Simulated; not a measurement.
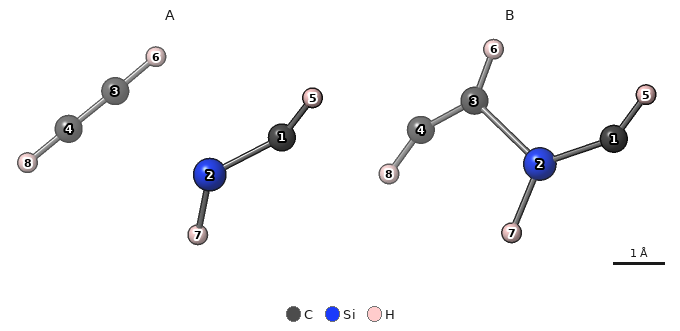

Two geometries of C$_{3}$H$_{4}$Si, drawn at one scale. One is the start of a relaxation, the other its converged end. A ball-and-stick model, seen from a free direction.

Method: RKS PBE0-D4/def2-TZVP. (force threshold 0.005 eV/Å; at most 200 steps)

Question: Which of the two is the end point?

Answer: Structure A is the relaxed one. The atom that moves furthest after the best rigid fit is H7 (0.64 Å). Largest moves by element: H 0.64 Å, C 0.59 Å, Si 0.57 Å. Some distances before and after: Si2–C3 2.038 → 3.109 Å, Si2–C4 2.796 → 3.452 Å, C3–C4 1.278 → 1.199 Å, C1–Si2 1.676 → 1.634 Å. Bonds break: Si2–C3 (2.04 → 3.11 Å). Among the angles between lasting bonds that change: C4–C3–H6 134.5° → 178.4°, C3–C4–H8 152.2° → 179.4°, Si2–C1–H5 143.1° → 152.0°. The energy falls by 0.217 eV in 42 accepted moves (50 points after the start). The largest force component goes from 1.5 to 0.0039 eV/Å. The line search rejected the trial steps at points 6, 10, 13, 19, 28, 29, 34, 35 of the run, counted from 0. The forces were under the threshold at step 17 (counted from 0), but the run went on from there.

Timing: the PBE0-D4/def2-TZVP run behind this (8 atoms in its input) took 2.4 min on 2 threads of Arm Neoverse V1. Command: `dft run in.yaml --threads 2 --pin off --events-out ev --progress --plain --max-ram 4352MiB`. The host was shared, and the program was a development build.
